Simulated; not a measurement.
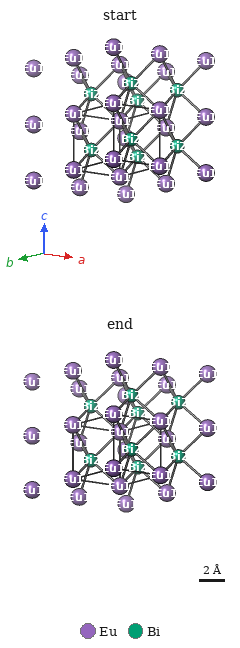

The structure of solid EuBi (built on the WC type) before (top) and after (bottom) a relaxation, at one scale.

The picture is a ball-and-stick view of the cell of the calculation, repeated 2 × 2 × 2 with one cell outlined, seen from a free direction.

Case: volume 37.058 Å^3/atom.

All numbers below come from DFT PBE+U, scalar-relativistic, plane waves, PAW. (plane-wave cutoff 420 eV; k-point mesh 8 × 8 × 8; occupations gaussian; smearing width 0.05 eV; U Eu 6.0 eV; collinear spin; cell relaxed at fixed volume; force threshold 0.04 eV/Å; at most 40 steps)

Q: What changed between the two?

A: After 2 accepted moves (3 points after the start) the energy has fallen by 8.6 meV per atom. All forces vanish by symmetry, so only the cell relaxes. Pressure: −0.45 GPa at the start and 0.09 GPa at the end. The SCF was repeated once at an unchanged geometry on a basis and grid sized afresh for the cell, which shifted the energy by less than 0.05 meV per atom at most. The atoms keep their places relative to the cell (all moves are under 0.005 Å). The drawn cell changes at constant volume: a = b 4.154 → 4.226 Å (+1.7 %), c 4.960 → 4.793 Å (−3.4 %). Among the contacts that change: Eu1–Bi2 3.450 → 3.420 Å. Bond angles that change, for instance: Bi2–Eu1–Bi2 91.9° → 89.0°, Eu1–Bi2–Eu1 91.9° → 89.0°, Bi2–Eu1–Bi2 74.0° → 76.3°. The space group stays P-6m2 (No. 187).

Cost: the PBE+U fixed-volume relaxation behind this (2 atoms in its input) took 64 s on 2 threads of AMD EPYC 7R43 (Zen 3), with a peak memory of 0.6 GiB. Launch command: `dft run input.yaml --threads 2 --pin off --max-ram 2662MiB --backend cpu --events-out ev --progress --plain --runs-dir out`. The host was shared, so the time is rough. The program was a development build.
